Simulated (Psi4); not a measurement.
# r2SCAN/def2-TZVP (core potential, sweep point 3) run of I2 (iodine)

What is the vertical electron affinity of I2 (iodine) at r2SCAN/def2-TZVP (core potential, sweep point 3)? 

Program for the calculation: Psi4 1.11.

### 1 Starting point

The species is I2 (2 atoms), meant as a singlet with charge 0. As SMILES, `II`. The coordinates come from a GFN2-xTB relaxation.

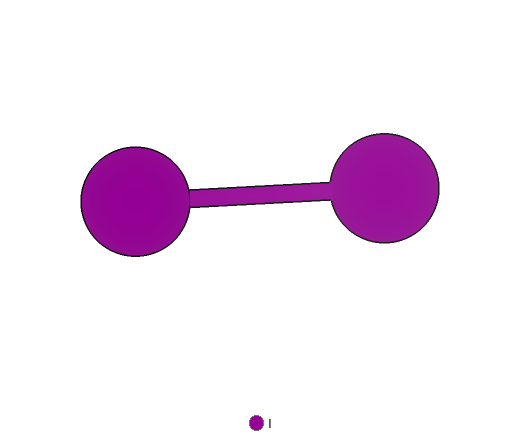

Viewed from a chosen angle; iodine purple.

### 2 The energy at r2SCAN/def2-TZVP (core potential, sweep point 3)

File job.dat:

```
memory 1.6 GB

molecule {
  I      0.000000     0.000000     0.000000
  I      0.000000     0.000000     2.665010
  symmetry c1
}

set globals {
  basis def2-TZVP
  puream true
  scf_type pk
  dft_radial_points 99
  dft_spherical_points 590
}

energy("r2scan")
```

On the command line:

```
$ psi4 -n 1 job.dat job.out
```

job.out (excerpt; [...] marks lines left out):

```text
[...]
    !!!  WARNING: ECP capability is in beta. Please check occupations closely.  !!!
[...]
  Running in c1 symmetry.
[...]
  Nuclear repulsion =  124.103007744342420
[...]
  Multiplicity = 1
[...]
  Nalpha       = 25
  Nbeta        = 25
[...]
    Number of basis functions: 100
[...]
   @RKS iter   1:  -595.33513247365397   -4.19259e+00   9.92308e-03 DIIS/ADIIS
[...]
   @RKS iter   7:  -595.66345832437116   -1.59124e-07   1.54359e-07 DIIS
[...]
    Orbital Energies [Eh]
    ---------------------
    Doubly Occupied:
       1A     -6.812842     2A     -6.812839     3A     -4.837347
       4A     -4.837163     5A     -4.820378     6A     -4.820378
       7A     -4.820366     8A     -4.820366     9A     -1.889871
      10A     -1.885113    11A     -1.883167    12A     -1.883167
      13A     -1.881822    14A     -1.881822    15A     -1.869003
      16A     -1.869002    17A     -1.868882    18A     -1.868881
      19A     -0.721945    20A     -0.634939    21A     -0.367019
      22A     -0.301724    23A     -0.301724    24A     -0.239270
      25A     -0.239270
[...]
  @RKS Final Energy:  -595.66345832437116
   => Energetics <=
    Nuclear Repulsion Energy =            124.1030077443424204
    One-Electron Energy =               -1283.2367142670991598
    Two-Electron Energy =                 608.1565637115033951
    DFT Exchange-Correlation Energy =     -44.6863155131178402
    Empirical Dispersion Energy =           0.0000000000000000
    VV10 Nonlocal Energy =                  0.0000000000000000
    Total Energy =                       -595.6634583243711631
[...]
 Multipole Moments:
 ------------------------------------------------------------------------------------
     Multipole            Electronic (a.u.)      Nuclear  (a.u.)        Total (a.u.)
 ------------------------------------------------------------------------------------
 L = 1.  Multiply by 2.5417464519 to convert [e a0] to [Debye]
 Dipole X            :         -0.0000000            0.0000000           -0.0000000
 Dipole Y            :         -0.0000000            0.0000000           -0.0000000
 Dipole Z            :         -0.0000000            0.0000000           -0.0000000
 Magnitude           :                                                    0.0000000
[...]
```

Run time: 6.6 s. Hardware: 1 thread of Intel Xeon 6975P-C (Granite Rapids), shared host; peak memory 0.68 GiB.

### 3 The doublet anion, same level

File input.dat:

```
memory 1.6 GB

molecule {
  -1 2
  I      0.000000     0.000000     0.000000
  I      0.000000     0.000000     2.665010
  units angstrom
  symmetry c1
}

set basis def2-TZVP
set reference uks
set puream true
set scf_type pk
set dft_radial_points 99
set dft_spherical_points 590
set maxiter 150

E = energy('r2scan')
```

On the command line:

```
$ psi4 -i input.dat -o output.dat -n 1
```

output.dat (excerpt; [...] marks lines left out):

```text
[...]
    !!!  WARNING: ECP capability is in beta. Please check occupations closely.  !!!
[...]
  Running in c1 symmetry.
[...]
  Nuclear repulsion =  124.103007744342420
[...]
  Multiplicity = 2
[...]
  Nalpha       = 26
  Nbeta        = 25
[...]
    Number of basis functions: 100
[...]
   @UKS iter   1:  -595.19435904648446   -4.05182e+00   1.15478e-02 ADIIS/DIIS
[...]
   @UKS iter   8:  -595.72757691473726   -2.11691e-08   3.37697e-07 DIIS
[...]
   @S^2 Observed:                7.539715512E-01
[...]
    Orbital Energies [Eh]
    ---------------------
    Alpha Occupied:
       1A     -6.577177     2A     -6.577174     3A     -4.596755
       4A     -4.596575     5A     -4.587325     6A     -4.587325
       7A     -4.587314     8A     -4.587314     9A     -1.651623
      10A     -1.646891    11A     -1.646882    12A     -1.646882
      13A     -1.645527    14A     -1.645527    15A     -1.638204
      16A     -1.638203    17A     -1.638082    18A     -1.638081
      19A     -0.502106    20A     -0.419310    21A     -0.150952
      22A     -0.094369    23A     -0.094369    24A     -0.033868
      25A     -0.033868    26A      0.031542
    Alpha Virtual:
[...]
  @UKS Final Energy:  -595.72757691473726
   => Energetics <=
    Nuclear Repulsion Energy =            124.1030077443424204
    One-Electron Energy =               -1294.7543000100802146
    Two-Electron Energy =                 619.8791431248613435
    DFT Exchange-Correlation Energy =     -44.9554277738607908
    Empirical Dispersion Energy =           0.0000000000000000
    VV10 Nonlocal Energy =                  0.0000000000000000
    Total Energy =                       -595.7275769147372557
[...]
 Multipole Moments:
 ------------------------------------------------------------------------------------
     Multipole            Electronic (a.u.)      Nuclear  (a.u.)        Total (a.u.)
 ------------------------------------------------------------------------------------
 L = 1.  Multiply by 2.5417464519 to convert [e a0] to [Debye]
 Dipole X            :         -0.0000000            0.0000000           -0.0000000
 Dipole Y            :          0.0000000            0.0000000            0.0000000
 Dipole Z            :         -0.0000000            0.0000000           -0.0000000
 Magnitude           :                                                    0.0000000
[...]
```

Run time: 9 s. Hardware: 1 thread of Intel Xeon 6975P-C (Granite Rapids), shared host; peak memory 0.68 GiB.

### 4 Outcome

At r2SCAN/def2-TZVP (core potential, sweep point 3):

| quantity | value |
| --- | --- |
| singlet I2: total energy | -595.66346 Eh |
| singlet I2: dipole moment | 0.00 D |
| singlet I2: HOMO energy | -6.51 eV |
| singlet I2: LUMO energy | -4.36 eV |
| singlet I2: HOMO–LUMO gap | 2.15 eV |
| doublet anion: total energy | -595.72758 Eh |
| doublet anion: HOMO energy (highest over α and β) | 0.86 eV |
| doublet anion: LUMO energy (lowest over α and β) | 2.06 eV |
| doublet anion: ⟨S²⟩ | 0.754 |
| vertical electron affinity (to the doublet anion) | 1.745 eV |

**Reading.** At fixed nuclei the extra electron is bound by 1.74 eV (168 kJ/mol). The HOMO (doublet anion) lies at positive energy, 0.86 eV, as semi-local functionals often give for anions; only total energies tell whether the electron is bound.
